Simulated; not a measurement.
Consider C$_{4}$H$_{5}$ (charge −1).

```csv
atom,x (Å),y (Å),z (Å)
C,0.0683,1.6899,-0.9377
C,-0.3083,0.5847,-0.4153
C,-0.6276,-0.6429,0.0271
C,0.2809,-1.4756,0.8850
H,-1.5819,-1.0868,-0.2589
H,-0.1429,2.6293,-0.4188
H,1.2186,-0.9399,1.0619
H,0.5475,-2.4439,0.4260
H,-0.1409,-1.7177,1.8761
```

Geometry: PBE0-D4/def2-TZVPD; the highest occupied orbital lies above zero, a sign that basis and functional describe the outermost electron poorly.

The calculation used an electronic-structure code, RKS PBE0-D4/def2-TZVPPD.

Predict the electron density and electron localisation function between the atoms.

Answer. C–C (1.28 Å): the density is about 2.5 e/Å³ at the midpoint; the ELF peaks at about 0.90 between the atoms; a multiple bond.
C–H (1.09 Å): ρ is about 1.9 e/Å³ halfway; the ELF climbs to about 1 towards the hydrogen, as it does in any bond to H (an ordinary covalent bond to hydrogen).
C–C (1.34 Å): the density is about 2.2 e/Å³ at the midpoint; the ELF peaks at about 0.90 between the atoms: a short, multiple covalent bond.

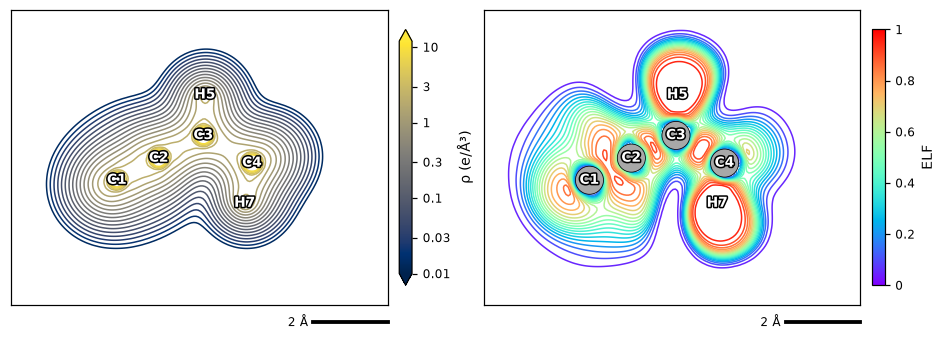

Computed electron density and electron localisation function on the plane of atoms C2, C3 and C4, in this order. Grey discs cover the atomic cores in the ELF map. 

Timing: the PBE0-D4/def2-TZVPPD run behind this (9 atoms in its input) took 1.6 s on 2 threads of AMD EPYC 9B45. Command: `dft run in.yaml --threads 2 --pin off --events-out ev --progress --plain --max-ram 4352MiB`. The host was shared, so the time is rough. The program was a development build.
